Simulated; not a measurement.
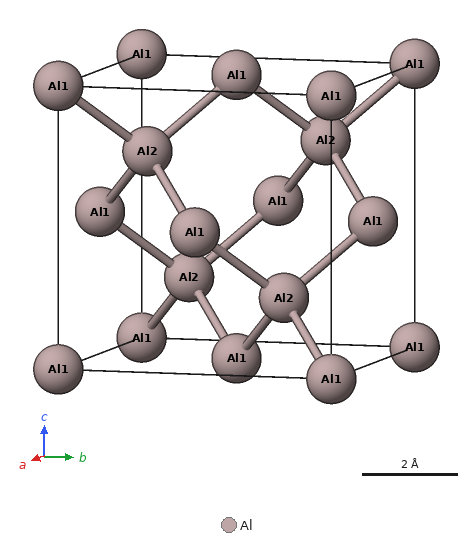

The structure (ball-and-stick view of the cell 4 times as large as that of the calculation, set on its symmetry axes, seen slightly off an axis; atoms are numbered from 1 in the order of the input).

**Band-structure calculation of Al**

Al (Fd-3m, 2 atoms in the cell), computed with DFT, PBEsol, all-electron LAPW, scalar-relativistic, no spin polarisation.

It belongs to a series of runs on one base structure; here: functional pbesol. Figures and captions count atoms from 1; the log counts them from 0 in places.

## The input
```yaml
crystal:
  lattice:
    - [0.0, 3.0230587045, 3.0230587045]
    - [3.0230587045, 0.0, 3.0230587045]
    - [3.0230587045, 3.0230587045, 0.0]
  atoms:
    - { symbol: Al, position: [0.0, 0.0, 0.0] }
    - { symbol: Al, position: [0.25, 0.25, 0.25] }
kpoints:
  mp_grid: { grid: [9, 9, 9] }
  band_path:
    path:
      - [0.0, 0.0, 0.0]
      - [0.5, 0.0, 0.5]
      - [0.625, 0.25, 0.625]
      - [0.375, 0.375, 0.75]
      - [0.0, 0.0, 0.0]
      - [0.5, 0.5, 0.5]
      - [0.5, 0.25, 0.75]
      - [0.5, 0.0, 0.5]
    npoints: 5
scf:
  occupations: { method: fermi_dirac, width: 0.08 }
hamiltonian:
  xc: pbesol
  pseudopotentials: { kind: all_electron, lapw: { basis_error: 0.00025 } }
output:
  forces: true
  stress: true
  eigenvalues: true
```

Hardware: 1 thread of Arm Neoverse N1, 24 GiB of memory available, shared host.

Launch command:
```bash
dft run input.yaml --threads 1 --pin off --max-ram 2048MiB --backend cpu --events-out ev --progress --plain --runs-dir out
```

## Output
```
LAPW: plane waves up to 7.449 Å⁻¹, error target 2.5e-4 eV per atom; small_component_spin mean_spin; Al in spheres of 1.309 Å, 11 of its electrons in bands, Dirac shells [] (how accurate: hamiltonian.pseudopotentials.lapw.basis_error, Limitations)
Engine: dft, aarch64-unknown-linux-gnu
Pseudopotentials: kind: all_electron
Pseudopotential: Al, LAPW, valence charge 11, lapw/all_electron/scalar/gaussian/Al, Koelling and Harmon's equation, gaussian nucleus
Functional definition: PBEsol
  exchange = pbesol_x
  correlation = pbesol_c
Crystal: 2 atoms, lattice volume = 55.255 Å³
Basis set: ecut = 211.43081521903935 eV, 387 PW (Γ), exchange–correlation at level 2
Bands: 15, of which v1, the nominal top of the filled ones, is band 11 counted from 1 (10 counted from 0)
Symmetry: 48 space group operations
Space group: Fd-3m (ITA 227), of the structure as read, at distance tolerance 3.8e-5 Å
k-points: 35 of 729
Non-local potential: Al, projectors of the file, none
Initial density: superposition of atomic densities (chi_scale 0.1, normalization cell)
Initial wavefunctions: plane waves of lowest kinetic energy (no species holds an atomic orbital)
Functional: x = pbesol(κ = 0.804, μ = 0.12345679012345678), c = pbesol(β = 0.046)
iter 1 solved again at ethr=3.81e-4 eV; its pass at ethr=1.00e-1 eV (dr2=8.38e-2 eV) is discarded
SCF iter   1: F=—  HF=-13187.499155 eV  |F-HF|=—  |Δ(HF+E_count)|=         —  Δρ=1.33e-2  dr2=8.41e-2  ethr=3.81e-4  ⟨swp⟩=3.0  Hψ=3764  notcnv=0
preconditioner: auto → Kerker (q_TF=auto, 2.340 Å⁻¹)  [metal: Δε(μ)=0.075 eV  Ē_g=6.881 eV  σ=0.080 eV  W_gap=0.23  n_scr=14 (ndim 8)  ℏωp=12.2 eV  f_vac=0.000  D(μ)=1.54/eV (n_scr^D=14)]
SCF iter   2: F=—  HF=-13187.499026 eV  |F-HF|=—  |Δ(HF+E_count)|=   1.29e-4  Δρ=8.83e-3  dr2=4.44e-2  ethr=3.81e-4  ⟨swp⟩=2.0  Hψ=1386  notcnv=0
iter 3 solved again at ethr=1.60e-5 eV; its pass at ethr=2.02e-4 eV (dr2=3.53e-3 eV) is discarded
SCF iter   3: F=—  HF=-13187.496122 eV  |F-HF|=—  |Δ(HF+E_count)|=   2.90e-3  Δρ=1.61e-3  dr2=3.51e-3  ethr=1.60e-5  ⟨swp⟩=2.0  Hψ=2446  notcnv=0
SCF iter   4: F=—  HF=-13187.495302 eV  |F-HF|=—  |Δ(HF+E_count)|=         —  Δρ=6.08e-4  dr2=4.73e-4  ethr=1.59e-5  ⟨swp⟩=2.0  Hψ=1386  notcnv=0
the basis was enlarged: its passes take 275.5 KiB over the memory plan, 1 of 1 planned eigensolver slots
SCF iter   5: F=—  HF=-13187.495215 eV  |F-HF|=—  |Δ(HF+E_count)|=   8.70e-5  Δρ=2.76e-4  dr2=6.05e-5  ethr=2.15e-6  ⟨swp⟩=2.0  Hψ=1386  notcnv=0
SCF iter   6: F=—  HF=-13187.495245 eV  |F-HF|=—  |Δ(HF+E_count)|=   2.94e-5  Δρ=4.43e-5  dr2=1.52e-6  ethr=2.75e-7  ⟨swp⟩=2.9  Hψ=1431  notcnv=0
SCF iter   7: F=-13187.495246 eV  HF=-13187.495246 eV  |F-HF|=1.08e-8  |Δ(HF+E_count)|=   7.40e-7  Δρ=4.90e-6  dr2=7.85e-9  ethr=6.91e-9  ⟨swp⟩=3.0  Hψ=1501  notcnv=0
SCF 1 converged in 7 iterations: F = -13187.495246 eV  dr2 = 7.85e-9
```

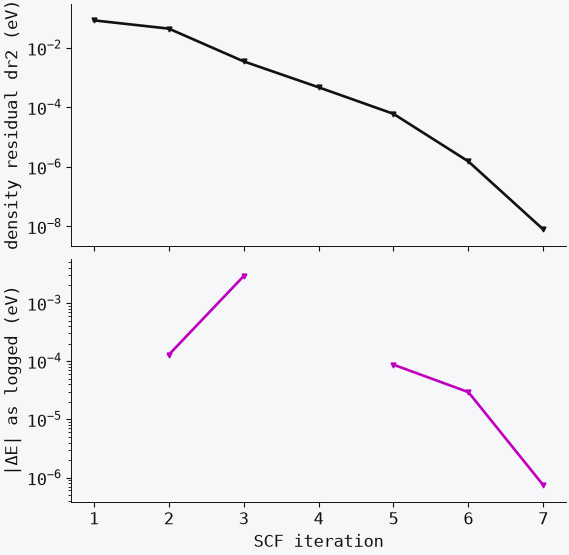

Convergence of the self-consistent field: density residual dr2 and size of the energy change against the SCF iteration. The residual falls at every step.

```
NSCF: frozen V_eff on 36 k-points
SCF converged after 7 iterations
Free energy (F): -13187.495246 eV
Harris-Foulkes:  -13187.495246 eV  (|F-HF|=1.08e-8)
Internal energy: -13187.462697 eV  (E = F + TS)
E sigma→0 (E₀):  -13187.478971 eV
Entropy (-TS):   -0.032549 eV (-16.274 meV/atom)
Fermi energy:    3.821408 eV
--- Per-component energies (eV) ---
  E_band       = -1116.797202
  E_kinetic    = 13210.663574
  E_xc         = -983.584724
  E_electrostatic = -25414.541547  (all electrons and nuclei)
  E_smearing   = -0.032549  (= −TS)
  E_closure    = 0.000000  (closes the sum)
  E_atoms      = -13180.977686  (free atoms, spherical and without spin; not in F)
  Σ components = -13187.495246   (vs F -13187.495246, Δ=0.00e0)
  Basis errors (estimates in eV, not in F): energy 1.1e-4 per atom: plane waves 1.0e-4 (6.0e-5 summed), levels above the bands 9.7e-31, relativity 2.1e-9, radial functions 8.8e-6, core shells 2.6e-15; eigenvalues (radial functions only) 2.2e-7; not estimated: angular momenta, meshes, grids; target (lapw.basis_error) 2.5e-4; muffin-tin radii Al 1.309 Å
--- Forces (eV/Å), atoms counted from 1 ---
  atom   1  Al    -0.00000000    -0.00000000    -0.00000000
  atom   2  Al    -0.00000000     0.00000000     0.00000000
  max |Σ_I F_I| component: 3.70e-17 eV/Å
--- Stress (GPa, compression-positive) ---
       -1.011741      -0.000000       0.000000
       -0.000000      -1.011741      -0.000000
        0.000000      -0.000000      -1.011741
  P = ⅓ Tr σ = -1.0117 GPa (-10.117 kbar)
--- Band table (eV; the first three rows and the last of 35) ---
  k-point 0: bands = ["-98.7973", "-98.7905", "-60.4826", "-60.4826", "-60.4826", "-60.4643", "-60.4643", "-60.4643", "-4.0411", "5.9287", "5.9287", "5.9287", "7.7510", "7.7510", "7.7510"]
  k-point 1: bands = ["-98.7971", "-98.7906", "-60.4828", "-60.4828", "-60.4824", "-60.4645", "-60.4641", "-60.4641", "-3.9051", "4.7709", "5.7097", "5.7097", "7.8040", "8.0669", "8.0669"]
  k-point 2: bands = ["-98.7967", "-98.7910", "-60.4832", "-60.4832", "-60.4819", "-60.4650", "-60.4637", "-60.4637", "-3.5042", "3.0077", "5.3439", "5.3439", "7.4781", "8.4735", "8.4735"]
  k-point 34: bands = ["-98.7943", "-98.7934", "-60.4856", "-60.4853", "-60.4750", "-60.4719", "-60.4617", "-60.4614", "-0.8672", "0.1071", "2.2455", "2.8115", "8.6085", "8.6460", "9.4435"]
```

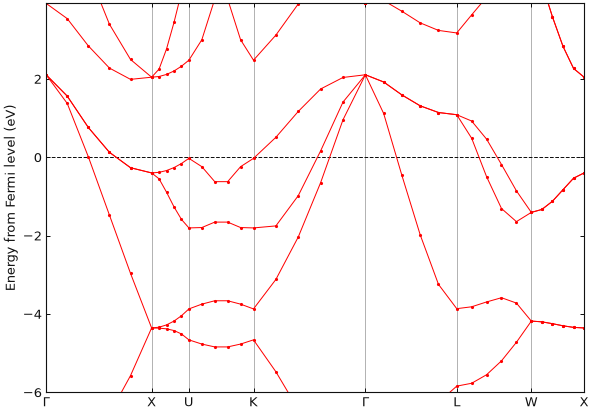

Band structure along Γ–X–U–K–Γ–L–W–X, with energies from the Fermi level. Bands cross the Fermi level: a metal at this level of theory.

## Summary

```tsv
quantity	value
outcome	converged
space group (tolerance 0.01 Å)	Fd-3m (227)
electrons in bands (core shells apart)	22
free energy	−13187.4952 eV
Fermi energy	3.821 eV
pressure	−1.01 GPa
electronic character	metal
largest force (length of the vector)	under 0.001 eV/Å
wall time	12 s
peak memory	0.25 GiB
```
